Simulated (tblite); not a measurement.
# C5H16N2Si2: geometry relaxation (part 1 of 4)

The run: geometry relaxation of C5H16N2Si2. Method and program: GFN2-xTB geometry optimisation, gas phase (tblite 0.8.0).

It belongs to a series of runs on one base structure; here: constitutional isomer.

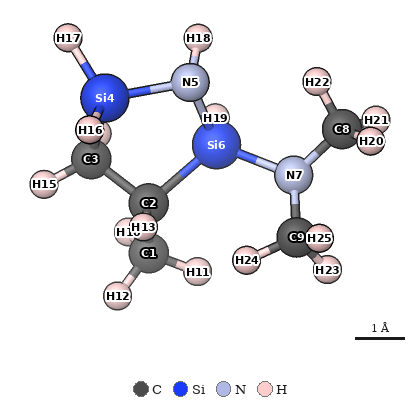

Figure 1. The input geometry (ball-and-stick view, seen at a tilt; atoms are numbered from 1 in the order of the input). Bond lengths as drawn: C–C 1.50 to 1.51 Å, C–H 1.09 to 1.13 Å, C–N 1.42 to 1.43 Å, C–Si 1.85 to 1.88 Å, H–N 1.06 Å, H–Si 1.46 to 1.48 Å and N–Si 1.75 to 1.80 Å.

### Input
```
{"job": {"kind": "relax", "xc": "GFN2-xTB", "basis": "xTB"}, "charge": 0, "multiplicity": 1}
C     -1.457400    -1.897600     0.513500
C     -1.187900    -0.414500     0.456900
C     -2.336600     0.240500    -0.261000
Si    -1.727700     2.015200    -0.349600
N     -0.021400     1.810600    -0.833300
Si     0.218100     0.039900    -0.651100
N      1.819700    -0.358100    -0.059200
C      2.917000     0.357000    -0.618100
C      1.935400    -0.744500     1.309500
H     -2.031300    -2.222300    -0.383200
H     -0.536400    -2.474700     0.578600
H     -2.081000    -2.164600     1.402400
H     -1.120700     0.027400     1.482800
H     -2.385300    -0.157800    -1.298200
H     -3.296100     0.152500     0.284300
H     -1.813100     2.594900     1.007300
H     -2.447500     2.804800    -1.354400
H      0.083700     1.991600    -1.872500
H     -0.046100    -0.591500    -1.944400
H      3.657100     0.743100     0.092600
H      3.443800    -0.263000    -1.360900
H      2.498300     1.222600    -1.192000
H      2.397700    -1.753600     1.343900
H      0.914100    -0.832100     1.784400
H      2.592700    -0.101500     1.931000
```

The first line tells a small driver script what to run in tblite; the rest is the geometry in Å.

Hardware: 1 CPU thread, shared host.

Command:
```bash
OMP_NUM_THREADS=1 python <driver script> task.json out
```

### Log
```
step      E/eV     max force
  0    -767.01947    2.163
  1    -767.31882    1.240
  2    -767.42944    0.821
  3    -767.51388    0.752
  4    -767.57703    0.621
  5    -767.62870    0.449
  6    -767.67787    0.444
  7    -767.73737    0.643
  8    -767.79808    0.705
  9    -767.84933    0.530
 10    -767.88844    0.430
 11    -767.91968    0.337
 12    -767.94607    0.461
 13    -767.96424    0.604
 14    -767.98034    0.648
 15    -767.99724    0.218
 16    -768.01183    0.186
 17    -768.02285    0.203
 18    -768.03422    0.175
 19    -768.04170    0.170
 20    -768.04921    0.153
 21    -768.05695    0.190
 22    -768.06493    0.194
 23    -768.07186    0.161
 24    -768.07704    0.130
 25    -768.08068    0.119
 26    -768.08373    0.129
 27    -768.08692    0.127
 28    -768.08996    0.112
 29    -768.09278    0.118
 30    -768.09566    0.101
 31    -768.09900    0.139
 32    -768.10267    0.136
 33    -768.10628    0.136
 34    -768.10947    0.134
 35    -768.11251    0.129
 36    -768.11565    0.137
 37    -768.11868    0.127
 38    -768.12139    0.135
 39    -768.12418    0.127
 40    -768.12691    0.127
 41    -768.12929    0.109
 42    -768.13159    0.107
 43    -768.13409    0.089
 44    -768.13645    0.100
 45    -768.13830    0.081
 46    -768.13941    0.065
 47    -768.14028    0.062
 48    -768.14124    0.066
 49    -768.14235    0.066
 50    -768.14301    0.050
 51    -768.14347    0.047
 52    -768.14391    0.043
 53    -768.14441    0.049
 54    -768.14488    0.042
 55    -768.14523    0.033
 56    -768.14546    0.026
 57    -768.14564    0.035
 58    -768.14582    0.034
 59    -768.14598    0.024
 60    -768.14613    0.022
 61    -768.14626    0.021
 62    -768.14639    0.021
 63    -768.14650    0.022
 64    -768.14662    0.022
 65    -768.14675    0.023
 66    -768.14692    0.028
 67    -768.14711    0.028
 68    -768.14727    0.024
 69    -768.14740    0.025
 70    -768.14753    0.023
 71    -768.14769    0.037
 72    -768.14792    0.043
 73    -768.14820    0.035
 74    -768.14847    0.036
 75    -768.14874    0.033
 76    -768.14903    0.043
 77    -768.14938    0.058
 78    -768.14978    0.052
 79    -768.15011    0.033
 80    -768.15034    0.027
 81    -768.15053    0.032
 82    -768.15072    0.030
 83    -768.15091    0.025
 84    -768.15105    0.018
 85    -768.15116    0.024
 86    -768.15130    0.033
 87    -768.15151    0.036
 88    -768.15179    0.039
 89    -768.15210    0.041
 90    -768.15238    0.044
 91    -768.15265    0.047
 92    -768.15292    0.035
 93    -768.15318    0.030
 94    -768.15341    0.028
 95    -768.15361    0.032
 96    -768.15380    0.031
 97    -768.15400    0.042
 98    -768.15418    0.038
 99    -768.15432    0.028
100    -768.15445    0.037
101    -768.15458    0.031
102    -768.15479    0.047
103    -768.15510    0.048
104    -768.15534    0.028
105    -768.15549    0.022
106    -768.15558    0.021
107    -768.15569    0.021
108    -768.15585    0.027
109    -768.15606    0.031
110    -768.15624    0.025
111    -768.15638    0.023
112    -768.15650    0.023
113    -768.15665    0.026
114    -768.15682    0.025
115    -768.15695    0.022
116    -768.15705    0.021
117    -768.15715    0.021
118    -768.15727    0.025
119    -768.15740    0.029
120    -768.15751    0.025
121    -768.15759    0.018
122    -768.15768    0.021
123    -768.15780    0.034
124    -768.15792    0.035
125    -768.15801    0.021
126    -768.15809    0.017
127    -768.15814    0.017
128    -768.15818    0.019
129    -768.15822    0.011
130    -768.15825    0.012
131    -768.15828    0.015
132    -768.15833    0.021
133    -768.15838    0.019
134    -768.15843    0.014
135    -768.15846    0.010
136    -768.15848    0.013
137    -768.15850    0.013
138    -768.15851    0.008
```

### Trajectory as extended XYZ (Å, eV, eV/Å), 33 of the 139 frames kept, from step=0 to step=138
```
25
Properties=species:S:1:pos:R:3:forces:R:3 step=0 energy=-767.01947
C    -1.4574   -1.8976    0.5135   -0.6820  -1.0250   0.6020
C    -1.1879   -0.4145    0.4569   -0.5580  -0.4300   0.8310
C    -2.3366    0.2405   -0.2610   -0.6770   0.8580  -0.2240
Si   -1.7277    2.0152   -0.3496    0.1380   1.0410  -0.2030
N    -0.0214    1.8106   -0.8333   -0.8710  -0.9180  -1.6880
Si    0.2181    0.0399   -0.6511    2.0130   0.7860  -0.0910
N     1.8197   -0.3581   -0.0592   -1.5170   0.7640   0.0780
C     2.9170    0.3570   -0.6181    0.1440   0.8210  -1.3770
C     1.9354   -0.7445    1.3095   -0.1740  -1.1270   1.1100
H    -2.0313   -2.2223   -0.3832    0.5540   0.1720   0.5630
H    -0.5364   -2.4747    0.5786   -0.0770  -0.0810  -0.0310
H    -2.0810   -2.1646    1.4024    0.3710   0.1550  -0.6250
H    -1.1207    0.0274    1.4828    0.0560  -0.4420  -0.6400
H    -2.3853   -0.1578   -1.2982   -0.4840   0.0530   0.7760
H    -3.2961    0.1525    0.2843    0.3770  -0.3100  -0.5330
H    -1.8131    2.5949    1.0073    0.1790  -0.0080  -0.2910
H    -2.4475    2.8048   -1.3544    0.0990   0.0310   0.0660
H     0.0837    1.9916   -1.8725    0.0030   0.2030   1.7680
H    -0.0461   -0.5915   -1.9444    0.2520  -0.2150  -0.2040
H     3.6571    0.7431    0.0926   -0.3710  -0.2150   0.0700
H     3.4438   -0.2630   -1.3609    0.0420  -0.0120   0.2170
H     2.4983    1.2226   -1.1920    0.5550  -0.4530   0.4430
H     2.3977   -1.7536    1.3439   -0.1290   0.1850   0.1590
H     0.9141   -0.8321    1.7844    1.2630   0.1590  -0.3600
H     2.5927   -0.1015    1.9310   -0.5050   0.0070  -0.4160
25
Properties=species:S:1:pos:R:3:forces:R:3 step=4 energy=-767.57703
C    -1.4675   -1.9301    0.5376    0.0450   0.1810  -0.0630
C    -1.2034   -0.4342    0.4470    0.0910   0.1110   0.0000
C    -2.3466    0.2985   -0.2542   -0.0780  -0.3190   0.1350
Si   -1.7318    2.0763   -0.3653   -0.4520  -0.1540   0.0280
N    -0.1107    1.7364   -0.8859    0.0020   0.1240  -0.1320
Si    0.2565    0.0557   -0.6570   -0.3190  -0.5300  -0.0530
N     1.7952   -0.2822   -0.0157   -0.1250   0.1570  -0.0840
C     2.9135    0.3665   -0.6505   -0.0050   0.0050   0.1140
C     1.9521   -0.7837    1.3248    0.0800   0.1240  -0.1350
H    -1.9984   -2.2259   -0.3566   -0.0720  -0.2460  -0.1750
H    -0.5411   -2.4913    0.5821    0.0530  -0.1020   0.1300
H    -2.0834   -2.1740    1.3958   -0.0730  -0.0830   0.1120
H    -1.1150   -0.0098    1.4524    0.1050  -0.1070   0.0060
H    -2.4370   -0.1505   -1.2438   -0.1810   0.1440  -0.1200
H    -3.2928    0.1299    0.2495   -0.1700   0.0750   0.1580
H    -1.7882    2.6071    0.9881    0.1690   0.2660   0.0900
H    -2.4474    2.8290   -1.3656   -0.1160   0.3370  -0.2290
H     0.1012    2.0441   -1.8157    0.2190   0.4090  -0.0520
H    -0.0058   -0.6087   -1.9515    0.3260  -0.1370  -0.0500
H     3.6202    0.7227    0.0926    0.1560   0.0300   0.1440
H     3.4496   -0.2774   -1.3532   -0.0900  -0.1510   0.0520
H     2.5331    1.2280   -1.1902    0.1280   0.0620  -0.1560
H     2.4035   -1.7739    1.3553    0.1640  -0.1400  -0.1020
H     0.9758   -0.8313    1.7832   -0.1220  -0.1600   0.1580
H     2.5574   -0.0971    1.9060    0.2660   0.1030   0.2240
25
Properties=species:S:1:pos:R:3:forces:R:3 step=9 energy=-767.84933
C    -1.4760   -1.9578    0.5361   -0.0440  -0.1020  -0.0160
C    -1.2263   -0.4581    0.4316   -0.0410  -0.0340  -0.1970
C    -2.4048    0.2811   -0.2158   -0.0800   0.2660  -0.0430
Si   -1.8327    2.0893   -0.3931    0.3290   0.1180  -0.0570
N    -0.2369    1.6754   -0.9906   -0.2020  -0.1020  -0.0800
Si    0.2144    0.0065   -0.7084    0.2220   0.3850  -0.0410
N     1.7546   -0.1735    0.0275    0.0660  -0.0290   0.0950
C     2.9142    0.3796   -0.6347   -0.0490  -0.0700   0.0940
C     1.9851   -0.7740    1.3255   -0.0870   0.0520   0.0200
H    -1.9779   -2.3068   -0.3654    0.0110  -0.0440   0.0540
H    -0.5476   -2.5212    0.6346   -0.0120   0.0970   0.0230
H    -2.0979   -2.1990    1.3995   -0.0890   0.0080  -0.0960
H    -1.0671   -0.0654    1.4438   -0.0490   0.0210  -0.1550
H    -2.5461   -0.1010   -1.2327   -0.0290  -0.1070   0.1300
H    -3.3528    0.1278    0.2993    0.0560  -0.0120   0.2050
H    -1.7110    2.7086    0.9637   -0.1120  -0.0560  -0.4670
H    -2.4771    2.9494   -1.4221    0.0880  -0.2610   0.3910
H     0.1859    2.2174   -1.7329   -0.0430  -0.1260   0.3480
H     0.1484   -0.6992   -2.0015    0.0690  -0.0980   0.0120
H     3.6330    0.7078    0.1221    0.0180   0.0090  -0.1560
H     3.4090   -0.3378   -1.3070   -0.0970   0.0030   0.1940
H     2.6155    1.2417   -1.2359    0.0180  -0.1330   0.1110
H     2.4559   -1.7779    1.3054    0.0020   0.4470  -0.2850
H     1.0244   -0.8896    1.8243    0.0740  -0.0020  -0.0040
H     2.6031   -0.0989    1.9360   -0.0200  -0.2300  -0.0810
25
Properties=species:S:1:pos:R:3:forces:R:3 step=13 energy=-767.96424
C    -1.4883   -1.9741    0.5256   -0.0370   0.0970  -0.0460
C    -1.2418   -0.4681    0.3868    0.0480  -0.0150   0.0260
C    -2.4411    0.3028   -0.1993    0.1370  -0.2450   0.0170
Si   -1.8407    2.0942   -0.4124   -0.0080  -0.3410  -0.0670
N    -0.3100    1.6386   -1.0777   -0.1130  -0.4860   0.2780
Si    0.2228    0.0195   -0.7391   -0.1720  -0.2510   0.0270
N     1.7350   -0.1132    0.0603   -0.1400   0.3110   0.0450
C     2.9089    0.3754   -0.6074    0.0780   0.0480  -0.0850
C     1.9828   -0.7503    1.3243    0.0510  -0.0870   0.0140
H    -1.9696   -2.3637   -0.3679    0.0250  -0.0110  -0.0520
H    -0.5516   -2.5142    0.6668   -0.0320   0.0840  -0.0280
H    -2.1276   -2.2070    1.3813   -0.0300   0.1120  -0.1090
H    -1.0549   -0.0876    1.3995   -0.0140   0.0600  -0.1000
H    -2.6128   -0.0959   -1.2031   -0.1590  -0.0260   0.0520
H    -3.3624    0.1351    0.3706    0.2240   0.1410   0.0170
H    -1.6953    2.7601    0.8702   -0.0220   0.1850   0.3020
H    -2.4836    2.9638   -1.3789   -0.2170   0.0800  -0.1540
H     0.2221    2.2788   -1.6148    0.3900   0.3710  -0.2740
H     0.2431   -0.7556   -2.0118    0.0110   0.1280   0.1810
H     3.6540    0.7068    0.1144    0.0440   0.0250   0.1010
H     3.3705   -0.3801   -1.2468    0.0480  -0.1780  -0.0200
H     2.6549    1.2227   -1.2390   -0.0920   0.0230  -0.0320
H     2.4927   -1.7082    1.2102    0.0480  -0.2330  -0.1500
H     1.0499   -0.9222    1.8493   -0.0440   0.0190  -0.0190
H     2.6322   -0.1334    1.9479   -0.0240   0.1890   0.0760
25
Properties=species:S:1:pos:R:3:forces:R:3 step=17 energy=-768.02285
C    -1.4965   -1.9740    0.5142    0.0030  -0.0890  -0.0120
C    -1.2432   -0.4801    0.3686    0.0290  -0.0160   0.0320
C    -2.4380    0.2884   -0.1938   -0.0390   0.0940  -0.0690
Si   -1.8402    2.0732   -0.4240    0.0320   0.1950   0.0040
N    -0.3196    1.6087   -1.1161   -0.1180  -0.0580   0.1480
Si    0.2170   -0.0020   -0.7431    0.1410   0.1090   0.0810
N     1.7196   -0.0456    0.0897    0.1110   0.0590   0.1060
C     2.9116    0.3766   -0.6026   -0.0360   0.0230   0.0520
C     1.9897   -0.7476    1.3203    0.0390   0.0260  -0.0150
H    -1.9612   -2.3870   -0.3770    0.0190   0.0400  -0.1000
H    -0.5580   -2.4995    0.6763    0.0160  -0.0500   0.0180
H    -2.1488   -2.1939    1.3594   -0.0710   0.0550  -0.0100
H    -1.0511   -0.0869    1.3694    0.0430   0.0420   0.1110
H    -2.6665   -0.1042   -1.1837   -0.1000  -0.1170  -0.0690
H    -3.3363    0.1565    0.4086    0.0300   0.0520   0.1250
H    -1.6953    2.7972    0.8555   -0.0360  -0.0900  -0.0380
H    -2.5129    2.9681   -1.3725   -0.0580  -0.1510  -0.0050
H     0.2507    2.3005   -1.5600    0.1910   0.0210  -0.0650
H     0.2835   -0.7649   -1.9943   -0.0220  -0.0950  -0.1290
H     3.6637    0.7078    0.1192   -0.0350  -0.0040  -0.0420
H     3.3563   -0.4181   -1.2183   -0.0910   0.0260   0.0860
H     2.6604    1.2155   -1.2456    0.0270  -0.0250  -0.0980
H     2.5092   -1.7018    1.1481   -0.0950   0.0610  -0.0190
H     1.0605   -0.9339    1.8537    0.0670  -0.0510  -0.0820
H     2.6346   -0.1289    1.9572   -0.0470  -0.0580  -0.0120
25
Properties=species:S:1:pos:R:3:forces:R:3 step=22 energy=-768.06493
C    -1.5021   -1.9773    0.4982   -0.0030   0.0620  -0.0060
C    -1.2363   -0.4793    0.3566   -0.0170  -0.0550   0.0150
C    -2.4390    0.2944   -0.2007    0.0480  -0.0710   0.1290
Si   -1.8335    2.0785   -0.4377    0.0110  -0.1110  -0.0770
N    -0.3138    1.6042   -1.1221    0.1260   0.0510   0.0240
Si    0.2366   -0.0006   -0.7382   -0.1150   0.0110  -0.0880
N     1.7189    0.0370    0.1331   -0.1130   0.0130  -0.0520
C     2.9081    0.3918   -0.5897    0.0230   0.0210  -0.0380
C     1.9988   -0.7357    1.3129   -0.0570  -0.0180   0.0280
H    -1.9418   -2.3884   -0.4123    0.0790   0.0900   0.0690
H    -0.5676   -2.5075    0.6924   -0.1440   0.0000   0.0260
H    -2.1907   -2.1692    1.3259    0.0480  -0.0350  -0.1260
H    -1.0423   -0.0820    1.3623   -0.0170  -0.0590  -0.0610
H    -2.7394   -0.1410   -1.1612    0.0550   0.0860   0.1650
H    -3.2908    0.1995    0.4744   -0.0460   0.0270  -0.0220
H    -1.7095    2.8010    0.8385   -0.0020  -0.0330   0.0170
H    -2.5664    2.9200   -1.3776   -0.0430  -0.0180  -0.1150
H     0.3126    2.2879   -1.5094   -0.0270   0.0050  -0.0080
H     0.3089   -0.7875   -1.9931    0.0040   0.0530   0.1050
H     3.6752    0.7208    0.1118    0.0570   0.1130  -0.0200
H     3.3131   -0.4486   -1.1642    0.0200  -0.0570  -0.0120
H     2.6744    1.1961   -1.2814    0.0500   0.0220  -0.0180
H     2.5023   -1.6805    1.0804    0.0810  -0.0120  -0.0180
H     1.0762   -0.9632    1.8336   -0.0780   0.0000   0.0290
H     2.6375   -0.1463    1.9765    0.0610  -0.0840   0.0530
25
Properties=species:S:1:pos:R:3:forces:R:3 step=26 energy=-768.08373
C    -1.5031   -1.9699    0.4907   -0.0240  -0.0560  -0.0130
C    -1.2317   -0.4800    0.3568    0.0100   0.0150   0.0530
C    -2.4347    0.2955   -0.1813   -0.0260   0.0370   0.0280
Si   -1.8321    2.0722   -0.4545   -0.0040   0.0320  -0.0020
N    -0.2937    1.6164   -1.1083   -0.0180  -0.0030  -0.0280
Si    0.2335    0.0043   -0.7416    0.0710   0.0090   0.1070
N     1.7111    0.0678    0.1439    0.0870  -0.0220   0.0330
C     2.9077    0.4013   -0.5879   -0.0030  -0.0280  -0.0020
C     1.9939   -0.7336    1.3108    0.0170  -0.0300  -0.0340
H    -1.9216   -2.3696   -0.4275   -0.0200  -0.0150  -0.1140
H    -0.5902   -2.5194    0.7062    0.0610  -0.0040   0.0300
H    -2.2084   -2.1667    1.2958   -0.0970  -0.0170   0.0180
H    -1.0382   -0.0904    1.3599    0.0650   0.0100   0.0850
H    -2.7578   -0.1459   -1.1258    0.0190   0.0090  -0.0050
H    -3.2820    0.2230    0.5009   -0.0270  -0.0040   0.0470
H    -1.7181    2.7856    0.8307   -0.0110   0.0050  -0.0550
H    -2.5944    2.8846   -1.4038    0.0370  -0.0500  -0.0510
H     0.3413    2.2863   -1.5018   -0.0460   0.0800  -0.0140
H     0.3141   -0.7909   -1.9821   -0.0030   0.0060  -0.0020
H     3.6848    0.7479    0.0991   -0.0550   0.0150  -0.0380
H     3.2964   -0.4638   -1.1403    0.0550   0.0180   0.0220
H     2.6904    1.1903   -1.3038   -0.0220  -0.0180   0.0190
H     2.5066   -1.6698    1.0544   -0.0190   0.0000  -0.0360
H     1.0697   -0.9765    1.8263    0.0210   0.0290  -0.0100
H     2.6458   -0.1744    1.9923   -0.0660  -0.0190  -0.0380
```

Run time: the GFN2-xTB geometry optimisation behind this (25 atoms in its input) took 1.3 s (wall time) on one thread of Arm Neoverse V2, with a peak memory of 0.18 GiB. The machine was shared, so the time is rough.
